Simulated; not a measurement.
# 2H-WSTe monolayer: gap against applied field, fitted and tested on a withheld row

System: 2H-WSTe monolayer, 1 Te, 1 W and 1 S in the cell. Cell as run: a = 3.330, b = 3.330, c = 21.406 Å, angles 90.0, 90.0, 120.0°, 3 atoms. From the study “2H-WSTe monolayer in a perpendicular field”.

Method: plane-wave DFT, PBE-D3(BJ), built-in PAW; response to a field along the normal, atoms held. The program's warnings: vacuum below Fermi and xc potential rough in thin density. Semilocal functionals give gaps that are too small, and excitons are not included. Spin-orbit coupling is left out, which matters for the bands of elements this heavy.

The smaller of the gaps on the path and on the k-mesh, counted as 0 under 0.03 eV.

Results; the value marked ? is withheld:

```
applied field (V/Å)  gap (eV)
              -0.25         ?
              -0.03    1.3288
                  0    1.3235
               0.03    1.3183
               0.15    1.2971
               0.25    1.2794
```

Q: Fit the rows given and predict the gap at applied field = -0.25 V/Å.

**Law.** A field shifts band edges to first order where they sit on different layers and to second order through mixing, so the gap is fitted as a parabola in the field. In symbols, E_g = c0 + c1 F + c2 F², with gap in eV.

**Fit.** Least squares on 5 rows gives c0 = 1.32353, c1 = -0.175512 and c2 = -0.004142.

```
applied field (V/Å)  computed      fit  computed − fit
              -0.03    1.3288  1.32879         0.00001
                  0    1.3235  1.32353        -0.00003
               0.03    1.3183  1.31826         0.00004
               0.15    1.2971  1.29711        -0.00001
               0.25    1.2794  1.27939         0.00001
```

The linear term is -0.176 eV per V/Å and the quadratic one -0.00414 eV per (V/Å)².

**Prediction.** At applied field = -0.25 V/Å the law predicts 1.36715 eV. The computed value is 1.3673 eV, 0.00015 above the prediction (under 0.1 % of it). The row lies beyond the fitted rows, so this is an extrapolation. The miss is 6.6 times the rms residual of the fit, 0.00002.

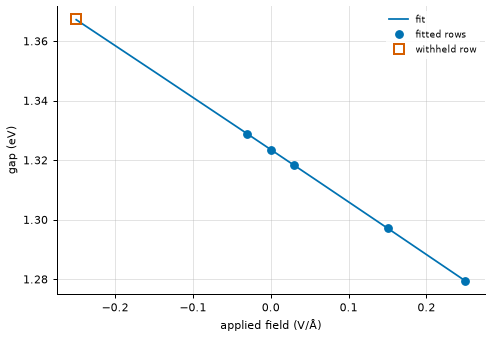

The rows, the fitted law and the withheld row.

Measured cost of this study's runs, whether or not they are used above (PBE-D3(BJ), TeWS, 3 atoms, k-mesh 18×18×1, cutoff 420 eV), all on 2 threads of Arm Neoverse V1, shared host:

| run | runs | wall time |
| --- | --- | --- |
| SCF, bands and DOS | 2 | 28 to 30 s each |
| SCF and bands | 4 | 20 to 21 s each |

[Logs are printed without paths, hosts, clocks, repeated set-up lines and the standing remarks that a program may print on its own settings, such as how far it seeks lower states.]

[Hosts, paths, dates, database ids (printed as entryN), source tags and the programs' standing remarks are cut or masked in the printed files.]

[Maps of the electrostatic potential energy from the program leave out the sawtooth potential of an applied field or a dipole correction, so their vacuum need not be flat; planar profiles and work functions include it.]
